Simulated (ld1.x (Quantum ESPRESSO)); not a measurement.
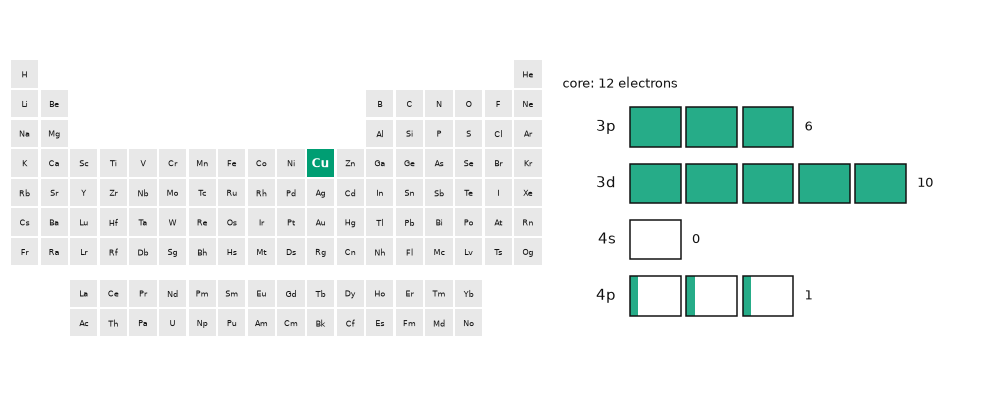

Left, the place of copper in the periodic table; right, the valence shells of the reference configuration: a box for each of the 2l + 1 orbitals, shaded by the share of the shell that is filled, with the electron count at the right.

# Pseudopotential generation for Cu (part 1 of 2)

System: copper (Cu, Z = 29), core [Ne] 3s2, reference valence 3p6 3d10 4s0 4p1, valence charge 17.
Method: TM potential, LDA (PZ), scalar-relativistic, made with ld1.x (Quantum ESPRESSO) 7.5.

Input file:
```
 &input
   title='Cu', zed=29., rel=1, dft='PZ', iswitch=3,
   config='[Ar] 3d10 4s0 4p1',
   nld=3, rlderiv=2.20, eminld=-7.0, emaxld=5.0, deld=0.02
 /
 &inputp
   pseudotype=2, tm=.true., lloc=2,
   nlcc=.true., rcore=0.80,
   file_pseudopw='Cu.UPF', file_wfcaegen='ae.wfc', file_wfcncgen='nc.wfc', file_beta='beta', file_chi='chi'
 /
3
4S  1  0   0.00   0.00  2.00  2.00  0.0
3P  2  1   6.00   0.00  1.20  1.20  0.0
3D  3  2  10.00   0.00  1.25  1.25  0.0
 &test
   configts(1)='3p6 3d10 4s0 4p1'
 /
```

Input of the test run:
```
 &input
   title='Cu', zed=29., rel=1, dft='PZ', iswitch=2,
   config='[Ar] 3d10 4s0 4p1'
 /
 &test
   file_pseudo='Cu.UPF', nconf=10,
   configts(1)='3p6 3d10 4s0 4p1',
   configts(2)='3p6 3d10 4s1 4p0',
   configts(3)='3p6 3d10 4s0 4p0',
   configts(4)='3p6 3d9 4s0 4p0',
   configts(5)='3p6 3d7 4s0 4p0',
   configts(6)='3p6 3d10 4s0.5 4p0',
   configts(7)='3p6 3d8 4s0 4p0',
   configts(8)='3p6 3d9 4s1 4p0',
   configts(9)='3p6 3d10 4s0 4p1', lsdts(9)=1,
   configts(10)='3p6 3d10 4s1 4p0', lsdts(10)=1
 /
```

Hardware: 1 CPU thread, shared host.

Launched with:
```bash
ld1.x < Cu.in > Cu.out
```

Output:
```
     Program LD1 v.7.5
     --------------------------- All-electron run ----------------------------

     Cu
     scalar relativistic calculation

     atomic number is 29.00
     dft =PZ   lsd =0 sic =0 latt =0  beta=0.20 tr2=1.0E-14
     Exchange-correlation= PZ
                           (   1   1   0   0   0   0   0)
     mesh =1199 r(mesh) = 100.25372 a.u. xmin = -7.00 dx = 0.01250
     1 Ry =  13.60569312 eV, c = 137.03599908

     n l     nl                  e(Ry)          e(Ha)          e(eV)
     1 0     1S 1( 2.00)      -649.3951      -324.6976     -8835.4705
     2 0     2S 1( 2.00)       -78.0813       -39.0406     -1062.3501
     2 1     2P 1( 6.00)       -67.5008       -33.7504      -918.3952
     3 0     3S 1( 2.00)        -8.5440        -4.2720      -116.2474
     3 1     3P 1( 6.00)        -5.4494        -2.7247       -74.1427
     3 2     3D 1(10.00)        -0.5441        -0.2721        -7.4030
     4 0     4S 1( 0.00)        -0.4644        -0.2322        -6.3186
     4 1     4P 1( 1.00)        -0.1364        -0.0682        -1.8554

     final scf error:  8.2E-15 reached in  28 iterations

     Etot =   -3304.205276 Ry,   -1652.102638 Ha,  -44956.003006 eV

     Ekin =    3351.974626 Ry,    1675.987313 Ha,   45605.938124 eV
     Encl =   -7957.427989 Ry,   -3978.713994 Ha, -108266.323262 eV
     Eh   =    1430.925722 Ry,     715.462861 Ha,   19468.736250 eV
     Exc  =    -129.677636 Ry,     -64.838818 Ha,   -1764.354118 eV

     normalization and overlap integrals

     s(1S/1S) =  1.000000  <r> =   0.0522  <r2> =    0.0037  r(max) =   0.0341
     s(2S/2S) =  1.000000  <r> =   0.2357  <r2> =    0.0655  r(max) =   0.1960
     s(2P/2P) =  1.000000  <r> =   0.2066  <r2> =    0.0524  r(max) =   0.1585
     s(3S/3S) =  1.000000  <r> =   0.7137  <r2> =    0.5896  r(max) =   0.6112
     s(3P/3P) =  1.000000  <r> =   0.7507  <r2> =    0.6680  r(max) =   0.6189
     s(3D/3D) =  1.000000  <r> =   1.0299  <r2> =    1.4934  r(max) =   0.6036
     s(4S/4S) =  1.000000  <r> =   2.7855  <r2> =    9.1174  r(max) =   2.1874
     s(4P/4P) =  1.000000  <r> =   4.3804  <r2> =   23.2501  r(max) =   3.2227

     ------------------------ End of All-electron run ------------------------

     --------------------- Generating NC pseudopotential ---------------------

      Generating local pot.: lloc=2, matching radius rcloc =   1.2500

      Computing core charge for nlcc:

       r > 0.80 : true rho core
       r < 0.80 : rho core = a sin(br)/r    a=   5.28  b=   3.10

      Integrated core pseudo-charge :   3.06

      Wfc   4S  rcut= 1.979  Using Troullier-Martins method

      Wfc   3P  rcut= 1.200  Using Troullier-Martins method

     ------------------- End of pseudopotential generation -------------------

     --------------------------- All-electron run ----------------------------

     Cu
     scalar relativistic calculation

     atomic number is 29.00
     dft =PZ   lsd =0 sic =0 latt =0  beta=0.20 tr2=1.0E-14
     Exchange-correlation= PZ
                           (   1   1   0   0   0   0   0)
     mesh =1199 r(mesh) = 100.25372 a.u. xmin = -7.00 dx = 0.01250
     1 Ry =  13.60569312 eV, c = 137.03599908

     n l     nl                  e(Ry)          e(Ha)          e(eV)
     1 0     1S 1( 2.00)      -649.3951      -324.6976     -8835.4705
     2 0     2S 1( 2.00)       -78.0813       -39.0406     -1062.3501
     2 1     2P 1( 6.00)       -67.5008       -33.7504      -918.3952
     3 0     3S 1( 2.00)        -8.5440        -4.2720      -116.2474
     3 1     3P 1( 6.00)        -5.4494        -2.7247       -74.1427
     3 2     3D 1(10.00)        -0.5441        -0.2721        -7.4030
     4 0     4S 1( 0.00)        -0.4644        -0.2322        -6.3186
     4 1     4P 1( 1.00)        -0.1364        -0.0682        -1.8554

     final scf error:  8.2E-15 reached in  28 iterations

     Etot =   -3304.205276 Ry,   -1652.102638 Ha,  -44956.003006 eV

     Ekin =    3351.974626 Ry,    1675.987313 Ha,   45605.938124 eV
     Encl =   -7957.427989 Ry,   -3978.713994 Ha, -108266.323262 eV
     Eh   =    1430.925722 Ry,     715.462861 Ha,   19468.736250 eV
     Exc  =    -129.677636 Ry,     -64.838818 Ha,   -1764.354118 eV

     normalization and overlap integrals

     s(1S/1S) =  1.000000  <r> =   0.0522  <r2> =    0.0037  r(max) =   0.0341
     s(2S/2S) =  1.000000  <r> =   0.2357  <r2> =    0.0655  r(max) =   0.1960
     s(2P/2P) =  1.000000  <r> =   0.2066  <r2> =    0.0524  r(max) =   0.1585
     s(3S/3S) =  1.000000  <r> =   0.7137  <r2> =    0.5896  r(max) =   0.6112
     s(3P/3P) =  1.000000  <r> =   0.7507  <r2> =    0.6680  r(max) =   0.6189
     s(3D/3D) =  1.000000  <r> =   1.0299  <r2> =    1.4934  r(max) =   0.6036
     s(4S/4S) =  1.000000  <r> =   2.7855  <r2> =    9.1174  r(max) =   2.1874
     s(4P/4P) =  1.000000  <r> =   4.3804  <r2> =   23.2501  r(max) =   3.2227

     ------------------------ End of All-electron run ------------------------

     Computing logarithmic derivative in   2.20114

       Warning: n=2, l=1 expected 0 nodes, found 1
       Setting wfc to zero for this iteration
       (This warning will only be printed once per wavefunction)

     Computing logarithmic derivative in   2.20114
     Computing the partial wave expansion
     R is outside the sphere for l=    0 j= 0.00
     R is outside the sphere for l=    1 j= 0.00
       no projector for channel:   2

     ---------------------- Testing the pseudopotential ----------------------

     Cu
     scalar relativistic calculation

     atomic number is 29.00   valence charge is 17.00
     dft =PZ   lsd =0 sic =0 latt =0  beta=0.20 tr2=1.0E-14
     mesh =1199 r(mesh) = 100.25372 xmin = -7.00 dx = 0.01250

     n l     nl             e AE (Ry)        e PS (Ry)    De AE-PS (Ry)
     2 1     3P   1( 6.00)       -5.44939       -5.44940        0.00001
     3 2     3D   1(10.00)       -0.54411       -0.54412        0.00001
     1 0     4S   1( 0.00)       -0.46441       -0.46441        0.00000
     3 1     4P   1( 1.00)       -0.13637       -0.13091       -0.00546  !

     eps = 6.4E-15  iter = 25

     Etot =   -3304.205276 Ry,   -1652.102638 Ha,  -44956.003006 eV
     Etotps =  -299.032352 Ry,    -149.516176 Ha,   -4068.542420 eV

     Ekin =     208.907282 Ry,     104.453641 Ha,    2842.328368 eV
     Encl =    -773.373252 Ry,    -386.686626 Ha,  -10522.279131 eV
     Ehrt =     265.838419 Ry,     132.919210 Ha,    3616.915950 eV
     Ecxc =     -37.073095 Ry,     -18.536547 Ha,    -504.405154 eV
     (Ecc =      -2.789641 Ry,      -1.394821 Ha,     -37.955005 eV)
     Epseu=      36.668293 Ry,      18.334147 Ha,     498.897547 eV

     ---------------------- End of pseudopotential test ----------------------
```

Output of the test run (extracts):
```
     ---------------------- Testing the pseudopotential ----------------------

     Cu
     scalar relativistic calculation

     atomic number is 29.00   valence charge is 17.00
     dft =PZ   lsd =0 sic =0 latt =0  beta=0.20 tr2=1.0E-14
     mesh =1199 r(mesh) = 100.25372 xmin = -7.00 dx = 0.01250

     n l     nl             e AE (Ry)        e PS (Ry)    De AE-PS (Ry)
     2 1     3P   1( 6.00)       -5.44939       -5.44940        0.00001
     3 2     3D   1(10.00)       -0.54411       -0.54412        0.00001
     1 0     4S   1( 0.00)       -0.46441       -0.46441        0.00000
     3 1     4P   1( 1.00)       -0.13637       -0.13091       -0.00546  !

     eps = 3.4E-15  iter = 28

     Etot =   -3304.205276 Ry,   -1652.102638 Ha,  -44956.003006 eV
     Etotps =  -299.032351 Ry,    -149.516175 Ha,   -4068.542398 eV

     Ekin =     208.907284 Ry,     104.453642 Ha,    2842.328398 eV
     Encl =    -773.373252 Ry,    -386.686626 Ha,  -10522.279136 eV
     Ehrt =     265.838418 Ry,     132.919209 Ha,    3616.915940 eV
     Ecxc =     -37.073095 Ry,     -18.536547 Ha,    -504.405153 eV
     (Ecc =      -2.789641 Ry,      -1.394821 Ha,     -37.955005 eV)
     Epseu=      36.668294 Ry,      18.334147 Ha,     498.897553 eV

     ---------------------- End of pseudopotential test ----------------------

     ---------------------- Testing the pseudopotential ----------------------

     Cu
     scalar relativistic calculation

     atomic number is 29.00   valence charge is 17.00
     dft =PZ   lsd =0 sic =0 latt =0  beta=0.20 tr2=1.0E-14
     mesh =1199 r(mesh) = 100.25372 xmin = -7.00 dx = 0.01250

     n l     nl             e AE (Ry)        e PS (Ry)    De AE-PS (Ry)
     2 1     3P   1( 6.00)       -5.29424       -5.29449        0.00025
     3 2     3D   1(10.00)       -0.39133       -0.38863       -0.00270
     1 0     4S   1( 1.00)       -0.35756       -0.35459       -0.00297
     3 1     4P   1( 0.00)       -0.05769       -0.06553        0.00784  !

     eps = 6.4E-15  iter = 40

     Etot =   -3304.518170 Ry,   -1652.259085 Ha,  -44960.260135 eV
     Etotps =  -299.344866 Ry,    -149.672433 Ha,   -4072.794385 eV
     dEtot_ae =      -0.312893 Ry
     dEtot_ps =      -0.312515 Ry,   Delta E=      -0.000378 Ry

     Ekin =     207.829010 Ry,     103.914505 Ha,    2827.657739 eV
     Encl =    -775.491172 Ry,    -387.745586 Ha,  -10551.094909 eV
     Ehrt =     268.444784 Ry,     134.222392 Ha,    3652.377350 eV
     Ecxc =     -37.166898 Ry,     -18.583449 Ha,    -505.681413 eV
     (Ecc =      -2.789641 Ry,      -1.394821 Ha,     -37.955005 eV)
     Epseu=      37.039410 Ry,      18.519705 Ha,     503.946849 eV

     ---------------------- End of pseudopotential test ----------------------

     ---------------------- Testing the pseudopotential ----------------------

     Cu
     scalar relativistic calculation

     atomic number is 29.00   valence charge is 17.00
     dft =PZ   lsd =0 sic =0 latt =0  beta=0.20 tr2=1.0E-14
     mesh =1199 r(mesh) = 100.25372 xmin = -7.00 dx = 0.01250

     n l     nl             e AE (Ry)        e PS (Ry)    De AE-PS (Ry)
     2 1     3P   1( 6.00)       -5.93481       -5.93543        0.00062
     3 2     3D   1(10.00)       -1.02947       -1.03057        0.00110
     1 0     4S   1( 0.00)       -0.89362       -0.90888        0.01526  !
     3 1     4P   1( 0.00)       -0.48749       -0.51258        0.02509  !

     eps = 7.9E-16  iter = 18

     Etot =   -3303.898252 Ry,   -1651.949126 Ha,  -44951.825730 eV
     Etotps =  -298.720484 Ry,    -149.360242 Ha,   -4064.299232 eV
     dEtot_ae =       0.307024 Ry
     dEtot_ps =       0.311867 Ry,   Delta E=      -0.004843 Ry

     Ekin =     209.017229 Ry,     104.508614 Ha,    2843.824269 eV
     Encl =    -765.289130 Ry,    -382.644565 Ha,  -10412.289058 eV
     Ehrt =     257.836237 Ry,     128.918119 Ha,    3508.040718 eV
     Ecxc =     -36.801217 Ry,     -18.400608 Ha,    -500.706062 eV
     (Ecc =      -2.789641 Ry,      -1.394821 Ha,     -37.955005 eV)
     Epseu=      36.516398 Ry,      18.258199 Ha,     496.830901 eV

     ---------------------- End of pseudopotential test ----------------------

     ---------------------- Testing the pseudopotential ----------------------

     Cu
     scalar relativistic calculation

     atomic number is 29.00   valence charge is 17.00
     dft =PZ   lsd =0 sic =0 latt =0  beta=0.20 tr2=1.0E-14
     mesh =1199 r(mesh) = 100.25372 xmin = -7.00 dx = 0.01250

     n l     nl             e AE (Ry)        e PS (Ry)    De AE-PS (Ry)
     2 1     3P   1( 6.00)       -7.17126       -7.17926        0.00801  !
     3 2     3D   1( 9.00)       -2.20362       -2.20805        0.00443
     1 0     4S   1( 0.00)       -1.65738       -1.67969        0.02231  !
     3 1     4P   1( 0.00)       -1.13097       -1.15384        0.02288  !

     eps = 6.3E-15  iter = 16

     Etot =   -3302.304289 Ry,   -1651.152145 Ha,  -44930.138757 eV
     Etotps =  -297.124139 Ry,    -148.562070 Ha,   -4042.579861 eV
     dEtot_ae =       1.900987 Ry
     dEtot_ps =       1.908211 Ry,   Delta E=      -0.007224 Ry

     Ekin =     205.875236 Ry,     102.937618 Ha,    2801.075286 eV
     Encl =    -743.192472 Ry,    -371.596236 Ha,  -10111.648707 eV
     Ehrt =     238.907417 Ry,     119.453709 Ha,    3250.501003 eV
     Ecxc =     -35.682530 Ry,     -17.841265 Ha,    -485.485547 eV
     (Ecc =      -2.789641 Ry,      -1.394821 Ha,     -37.955005 eV)
     Epseu=      36.968209 Ry,      18.484104 Ha,     502.978102 eV

     ---------------------- End of pseudopotential test ----------------------

     ---------------------- Testing the pseudopotential ----------------------

     Cu
     scalar relativistic calculation

     atomic number is 29.00   valence charge is 17.00
     dft =PZ   lsd =0 sic =0 latt =0  beta=0.20 tr2=1.0E-14
     mesh =1199 r(mesh) = 100.25372 xmin = -7.00 dx = 0.01250

     n l     nl             e AE (Ry)        e PS (Ry)    De AE-PS (Ry)
     2 1     3P   1( 6.00)      -10.32851      -10.37669        0.04819  !
     3 2     3D   1( 7.00)       -5.23669       -5.25497        0.01828  !
     1 0     4S   1( 0.00)       -3.53710       -3.53710        0.00000
     3 1     4P   1( 0.00)       -2.80922       -2.81123        0.00201

     eps = 4.6E-15  iter = 14

     Etot =   -3294.998900 Ry,   -1647.499450 Ha,  -44830.743872 eV
     Etotps =  -289.794402 Ry,    -144.897201 Ha,   -3942.853702 eV
     dEtot_ae =       9.206377 Ry
     dEtot_ps =       9.237949 Ry,   Delta E=      -0.031572 Ry

     Ekin =     192.443686 Ry,      96.221843 Ha,    2618.329732 eV
     Encl =    -683.139968 Ry,    -341.569984 Ha,   -9294.592765 eV
     Ehrt =     194.606877 Ry,      97.303439 Ha,    2647.761455 eV
     Ecxc =     -32.501088 Ry,     -16.250544 Ha,    -442.199836 eV
     (Ecc =      -2.789641 Ry,      -1.394821 Ha,     -37.955005 eV)
     Epseu=      38.796091 Ry,      19.398046 Ha,     527.847713 eV

     ---------------------- End of pseudopotential test ----------------------

     ---------------------- Testing the pseudopotential ----------------------

     Cu
     scalar relativistic calculation

     atomic number is 29.00   valence charge is 17.00
     dft =PZ   lsd =0 sic =0 latt =0  beta=0.20 tr2=1.0E-14
     mesh =1199 r(mesh) = 100.25372 xmin = -7.00 dx = 0.01250

     n l     nl             e AE (Ry)        e PS (Ry)    De AE-PS (Ry)
     2 1     3P   1( 6.00)       -5.59907       -5.59915        0.00008
     3 2     3D   1(10.00)       -0.69563       -0.69425       -0.00138
     1 0     4S   1( 0.50)       -0.61713       -0.62072        0.00360
     3 1     4P   1( 0.00)       -0.26113       -0.27326        0.01214  !

     eps = 4.9E-15  iter = 22

     Etot =   -3304.275454 Ry,   -1652.137727 Ha,  -44956.957823 eV
     Etotps =  -299.102104 Ry,    -149.551052 Ha,   -4069.491440 eV
     dEtot_ae =      -0.070178 Ry
     dEtot_ps =      -0.069753 Ry,   Delta E=      -0.000424 Ry

     Ekin =     208.372293 Ry,     104.186146 Ha,    2835.049470 eV
     Encl =    -770.625135 Ry,    -385.312568 Ha,  -10484.889101 eV
     Ehrt =     263.325985 Ry,     131.662992 Ha,    3582.732540 eV
     Ecxc =     -36.988876 Ry,     -18.494438 Ha,    -503.259301 eV
     (Ecc =      -2.789641 Ry,      -1.394821 Ha,     -37.955005 eV)
     Epseu=      36.813630 Ry,      18.406815 Ha,     500.874953 eV

     ---------------------- End of pseudopotential test ----------------------

     ---------------------- Testing the pseudopotential ----------------------

     Cu
     scalar relativistic calculation

     atomic number is 29.00   valence charge is 17.00
     dft =PZ   lsd =0 sic =0 latt =0  beta=0.20 tr2=1.0E-14
     mesh =1199 r(mesh) = 100.25372 xmin = -7.00 dx = 0.01250

     n l     nl             e AE (Ry)        e PS (Ry)    De AE-PS (Ry)
     2 1     3P   1( 6.00)       -8.65268       -8.67808        0.02540  !
     3 2     3D   1( 8.00)       -3.61951       -3.63166        0.01214  !
     1 0     4S   1( 0.00)       -2.54486       -2.54486        0.00000
     3 1     4P   1( 0.00)       -1.91208       -1.92690        0.01482  !

     eps = 5.8E-15  iter = 13

     Etot =   -3299.411094 Ry,   -1649.705547 Ha,  -44890.774829 eV
     Etotps =  -294.222619 Ry,    -147.111310 Ha,   -4003.102666 eV
     dEtot_ae =       4.794183 Ry
     dEtot_ps =       4.809732 Ry,   Delta E=      -0.015549 Ry

     Ekin =     200.363811 Ry,     100.181906 Ha,    2726.088529 eV
     Encl =    -715.532603 Ry,    -357.766301 Ha,   -9735.317014 eV
     Ehrt =     217.432701 Ry,     108.716351 Ha,    2958.322607 eV
     Ecxc =     -34.228701 Ry,     -17.114350 Ha,    -465.705197 eV
     (Ecc =      -2.789641 Ry,      -1.394821 Ha,     -37.955005 eV)
     Epseu=      37.742172 Ry,      18.871086 Ha,     513.508408 eV

     ---------------------- End of pseudopotential test ----------------------

     ---------------------- Testing the pseudopotential ----------------------

     Cu
     scalar relativistic calculation

     atomic number is 29.00   valence charge is 17.00
     dft =PZ   lsd =0 sic =0 latt =0  beta=0.20 tr2=1.0E-14
     mesh =1199 r(mesh) = 100.25372 xmin = -7.00 dx = 0.01250

     n l     nl             e AE (Ry)        e PS (Ry)    De AE-PS (Ry)
     2 1     3P   1( 6.00)       -6.36898       -6.37903        0.01004  !
     3 2     3D   1( 9.00)       -1.41147       -1.41371        0.00224
     1 0     4S   1( 1.00)       -1.02415       -1.02194       -0.00221
     3 1     4P   1( 0.00)       -0.58100       -0.57946       -0.00154

     eps = 7.8E-15  iter = 18

     Etot =   -3303.643421 Ry,   -1651.821710 Ha,  -44948.358573 eV
     Etotps =  -298.470538 Ry,    -149.235269 Ha,   -4060.898540 eV
     dEtot_ae =       0.561855 Ry
     dEtot_ps =       0.561813 Ry,   Delta E=       0.000042 Ry

     Ekin =     204.776997 Ry,     102.388498 Ha,    2786.132975 eV
     Encl =    -756.078748 Ry,    -378.039374 Ha,  -10286.975422 eV
     Ehrt =     251.292490 Ry,     125.646245 Ha,    3419.008500 eV
     Ecxc =     -36.168868 Ry,     -18.084434 Ha,    -492.102524 eV
     (Ecc =      -2.789641 Ry,      -1.394821 Ha,     -37.955005 eV)
     Epseu=      37.707592 Ry,      18.853796 Ha,     513.037930 eV

     ---------------------- End of pseudopotential test ----------------------
```

(Continued in part 2.) Outcome of the run: generated, with a ghost state; ld1.x warns of wrong node counts.

Timing: the calculation behind this took 2 s on one thread (processor not recorded).
